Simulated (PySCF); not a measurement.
# Atomic calculation for Cr

System: Cr, configuration 1s2 2s2 2p6 3s2 3p6 3d4 4s1 4p1, multiplicity 7.
Method: unrestricted HF, aug-cc-pwCVTZ, non-relativistic, point nucleus (PySCF).

### The input
```python
from pyscf import gto, scf, dft, mp, cc
import basis_set_exchange as bse
mol = gto.M(atom="Cr 0 0 0", charge=0, spin=6, symmetry="D2h",
            basis=gto.basis.parse(bse.get_basis("aug-cc-pwCVTZ", elements=["Cr"], fmt="nwchem")))
mf = scf.UHF(mol)
mf.irrep_nelec = {'Ag': (5, 3), 'B1g': (1, 0), 'B2g': (1, 0), 'B3g': (1, 0), 'B1u': (3, 2), 'B2u': (2, 2), 'B3u': (2, 2)}
mf.kernel()
```

The script is an equivalent of what the driver set up; the driver started from orbitals of its own, so the log can be shorter than this script's would be, and it computed the properties (radii, ⟨L²⟩, response) afterwards. It held the occupations shell by shell, which the script's counts by irreducible representation don't always enforce.

### Output (extracts)
```
damping factor = 0
level_shift factor = 0
DIIS = <class 'pyscf.scf.diis.CDIIS'>
diis_start_cycle = 1
diis_space = 10
diis_damp = 0
SCF conv_tol = 1e-09
SCF conv_tol_grad = None
number electrons alpha = 15  beta = 9
cycle= 1 E= -1043.2808645283  delta_E= -0.00704  |g|= 0.0307  |ddm|= 0.0801
cycle= 2 E= -1043.2816869146  delta_E= -0.000822  |g|= 0.0111  |ddm|= 0.0454
cycle= 3 E= -1043.28209840108  delta_E= -0.000411  |g|= 0.00671  |ddm|= 0.0483
cycle= 4 E= -1043.28241600916  delta_E= -0.000318  |g|= 0.0043  |ddm|= 0.0595
cycle= 5 E= -1043.28254468666  delta_E= -0.000129  |g|= 0.0018  |ddm|= 0.0471
cycle= 6 E= -1043.28257016741  delta_E= -2.55e-05  |g|= 0.000349  |ddm|= 0.0308
cycle= 7 E= -1043.28257043423  delta_E= -2.67e-07  |g|= 9.06e-05  |ddm|= 0.00554
cycle= 8 E= -1043.28257045836  delta_E= -2.41e-08  |g|= 2.26e-05  |ddm|= 0.00266
cycle= 9 E= -1043.28257046027  delta_E= -1.92e-09  |g|= 6.22e-06  |ddm|= 0.000772
cycle= 10 E= -1043.28257046035  delta_E= -7.41e-11  |g|= 1.34e-06  |ddm|= 0.000122
converged SCF energy = -1043.28257046035  <S^2> = 12.001567  2S+1 = 7.0004478
```

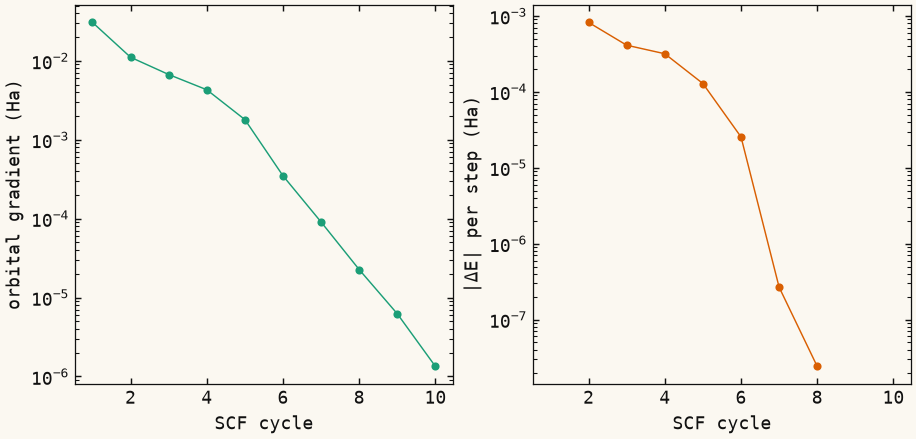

Convergence: orbital gradient and change of the energy from step to step (the smallest changes aren't drawn) against the SCF cycle. The residual falls at every step. It goes from 0.031 to 1.3×10⁻⁶ in 10 steps.

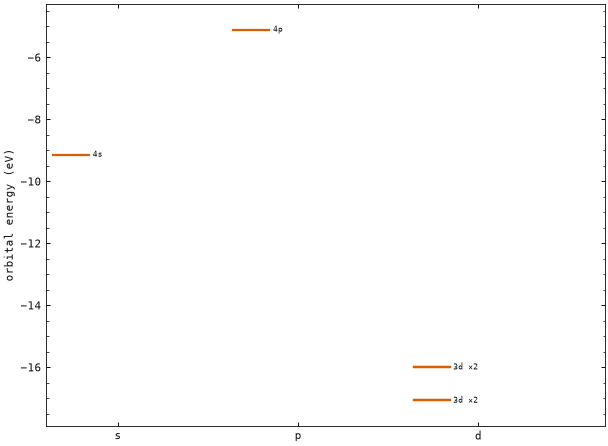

Orbital energies of the mean field, from the top down to −17.1 eV, by angular momentum, α spin at the left of each column and β at the right; ×n counts the orbitals under one label. The highest filled orbital is 4p α at −5.11 eV, the lowest empty one s β at −0.169 eV.

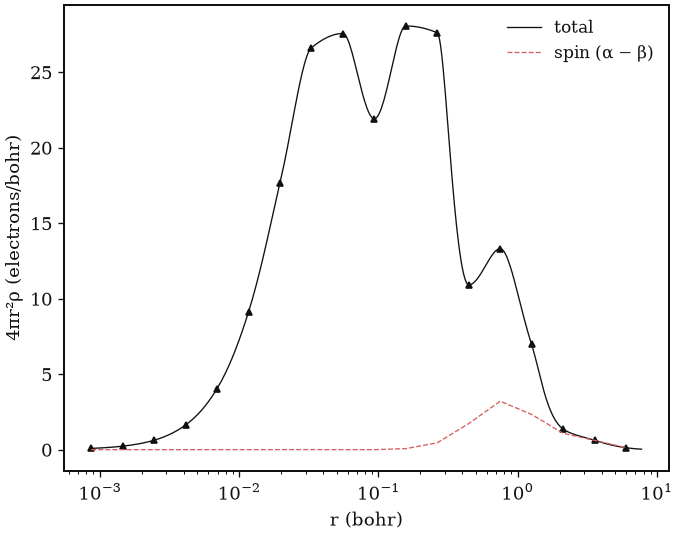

Spherically averaged radial density 4πr²ρ of the mean field and its spin part; markers are the stored points, which are sparse, and the line is a monotone interpolation between them. The largest stored value is 28.1 electrons/bohr at r = 0.16 bohr. Root-mean-square radii of the shells: 2s 0.319, 3s 0.972, 3p 1.05, 3d 1.39, 4s 3.50, 4p 4.45 bohr.

### Key numbers

- outcome: converged
- total energy: −1043.2826 hartree
- kinetic energy: 1043.2882 hartree
- −E/T (1 by the virial theorem at the basis-set limit): 1.0000
- ⟨S²⟩: 12.002
- ⟨L²⟩: 7.96
- SCF iterations: 10
- hardware: 1 CPU thread, shared host
- CPU time: 1.9 min (integrals apart)

### Notes

This is not the ground configuration of the species. ⟨L²⟩ departs from that of the intended term, so the determinant mixes terms. To bear in mind: unstable response matrix: no polarizability.
